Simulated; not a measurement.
# Layer-resolved density of states of Mg/Cu(110)

The density of states of Mg/Cu(110), projected onto the atoms of each layer (PBE, 6 × 6 k-points in the plane). Symbols along the top name the layers, the dashed line is the Fermi level. The brightest or darkest 1 % of values share one colour.

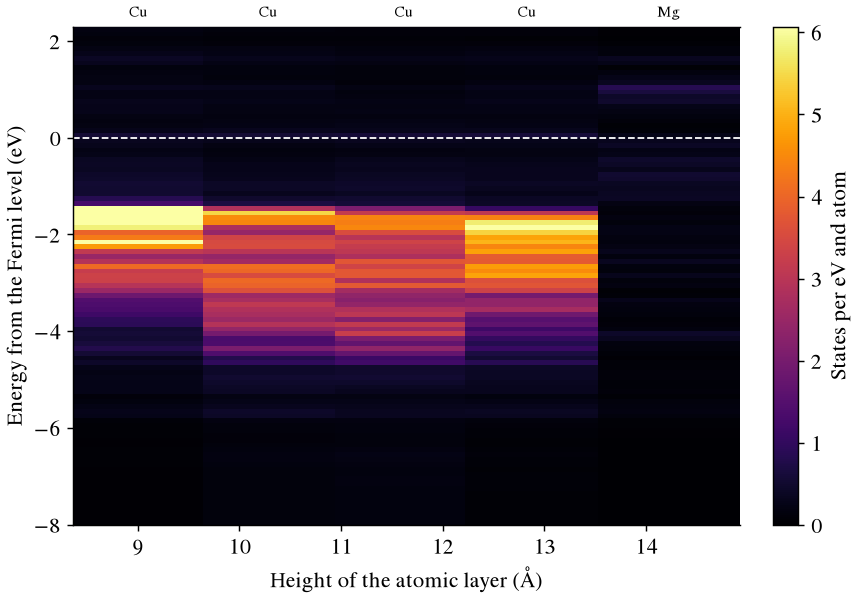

Within 1 eV of the Fermi level several layers, among them the Cu one at 9.0 Å, have the most states, 0.32 per eV and atom, and the Cu layer at 10.3 Å the fewest, 0.26. There is one Mg atom to 36.9 Å² of surface. Mg sits on the upper face alone, in hollows; whether it would rather sit elsewhere isn't told here. The lower face is bare. Only some of the empty bands were computed, so the map stops below the last of them and may lack states near its top.

The run (relaxation of atoms and DOS, PBE, MgCu16, 17 atoms, k-mesh 6×6×1, cutoff 420 eV) took 9.4 min on 4 threads of Arm Neoverse V1, shared host.
